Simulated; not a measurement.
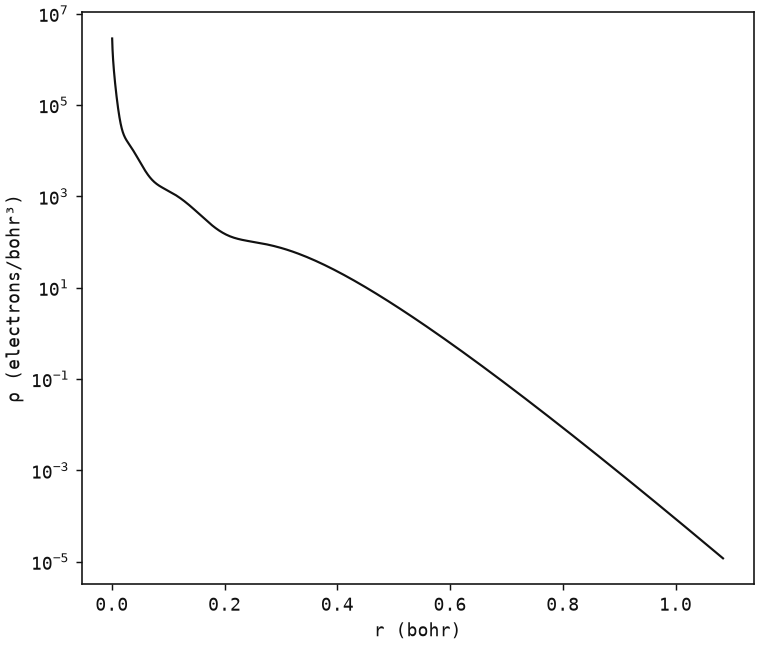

The Np⁴⁷⁺ ion in the configuration [Kr] 4d10. All numbers are computed, not measured: scalar-relativistic Kohn-Sham, PBE, spin-polarised, spherical densities, point nucleus (the in-house radial solver).

The plot shows the electron density ρ(r) on a logarithmic scale.

**What does the plot show?**

The density falls from 2.9×10⁶ electrons/bohr³ at the inner end (r = 0.00054 bohr) to 0.001 at r = 0.895 bohr, a common measure of the size of an atom or ion. The steps in the slope mark the shells; the radial density has its minima at 0.017, 0.074 and 0.22 bohr.

The run behind this took 0.5 s of wall time on one thread (processor not recorded).
